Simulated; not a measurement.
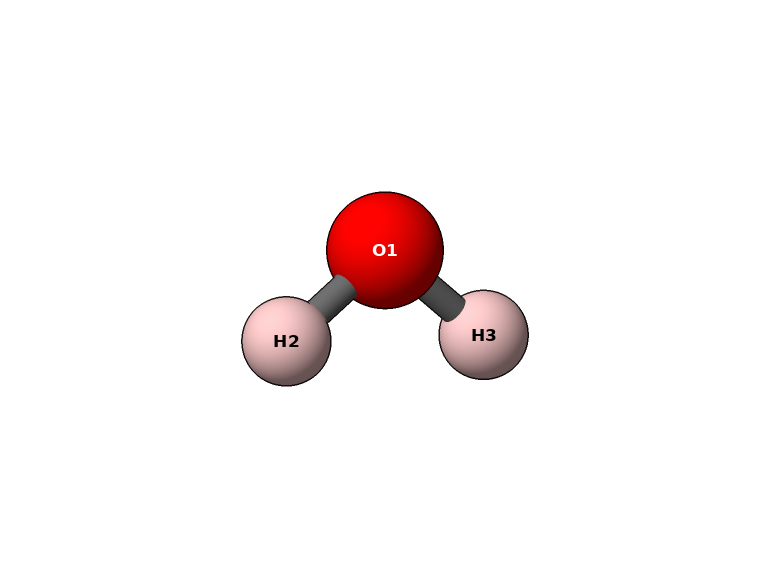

The questions are on Mulliken charges. Computed geometry: PBE0-D4/def2-TZVP optimisation. Properties computed with RKS PBE0-D4/def2-TZVP.

Give the Mulliken charges atom by atom.

```
atom  value (e)
  O1      −0.65
  H2       0.32
  H3       0.32
```

Mulliken values depend strongly on the basis set and can even reverse the polarity of a bond.

Cost: the PBE0-D4/def2-TZVP relaxation behind this (3 atoms in its input) took 1.5 s on 2 threads of Intel Xeon Platinum 8488C. The host was shared with other jobs. The program was a development build.
